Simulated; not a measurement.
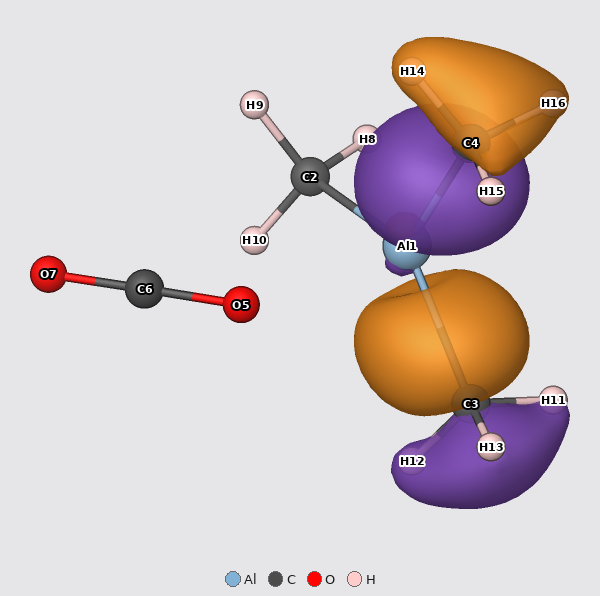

C$_{3}$H$_{9}$Al···CO$_{2}$. The HOMO at ±0.15 Å⁻³ᐟ² (orange and purple are the two phases), seen at a tilt.

The reactant side of a reaction path; geometry: PBE0-D4/def2-TZVP.

Method: RKS PBE0-D4/def2-TZVPP.

| atom | x (Å) | y (Å) | z (Å) |
| --- | --- | --- | --- |
| Al | -0.3676 | -0.2723 | -0.0503 |
| C | 1.3332 | -1.2477 | -0.2446 |
| C | -1.3148 | 0.3166 | -1.6634 |
| C | -1.2992 | -0.3210 | 1.6747 |
| O | 0.7447 | 1.7557 | 0.3318 |
| C | 1.9001 | 1.8974 | 0.3537 |
| O | 3.0376 | 2.0559 | 0.3789 |
| H | 1.1296 | -2.3064 | -0.4456 |
| H | 1.9533 | -1.2276 | 0.6582 |
| H | 1.9450 | -0.8955 | -1.0822 |
| H | -1.9425 | -0.4918 | -2.0568 |
| H | -0.6354 | 0.6059 | -2.4712 |
| H | -1.9815 | 1.1622 | -1.4679 |
| H | -0.6120 | -0.3483 | 2.5261 |
| H | -1.9664 | 0.5358 | 1.8105 |
| H | -1.9244 | -1.2188 | 1.7482 |

### Describe this orbital and give its energy.

It lies mainly on C4 (about 30 %), C3 (about 30 %) and Al1 (about 20 %). Its energy is −7.29 eV.

Time and hardware: the PBE0-D4/def2-TZVPP run behind this (16 atoms in its input) took 3.9 s on one NVIDIA H100 GPU, with 4 threads of AMD EPYC 7R13. The host and GPU were shared, and the program was a development build.
